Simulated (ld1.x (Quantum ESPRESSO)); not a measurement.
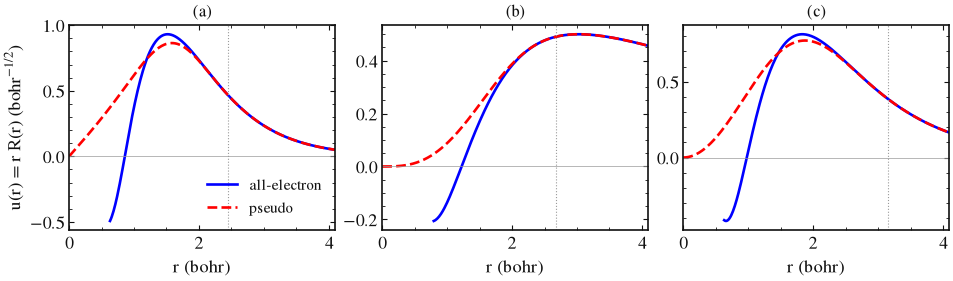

All-electron valence functions (solid) with their pseudo partners (dashed). Dotted lines mark the matching radii. The all-electron curves start outside the innermost oscillations, which aren't drawn.

ld1.x (Quantum ESPRESSO) 7.5, PBE, scalar-relativistic. The levels are (a) -34.97 eV, (b) -1.31 eV, (c) -16.58 eV.

> Which element and which shells are these?

Radium (Ra), core [Xe] 4f14 5d10, valence 6s2 6p6 6d0 7s2 7p0 (neutral): (a) 6s, (b) 6d, (c) 6p.

> Are the pseudo-waves norm-conserving?

Yes. The TM scheme keeps the all-electron norm inside the radius.

The potential isn't sound: the pseudo-atom misses its own reference levels by up to 1.55 eV.

Run time: the run behind this took 4 s of wall time on one thread (processor not recorded).
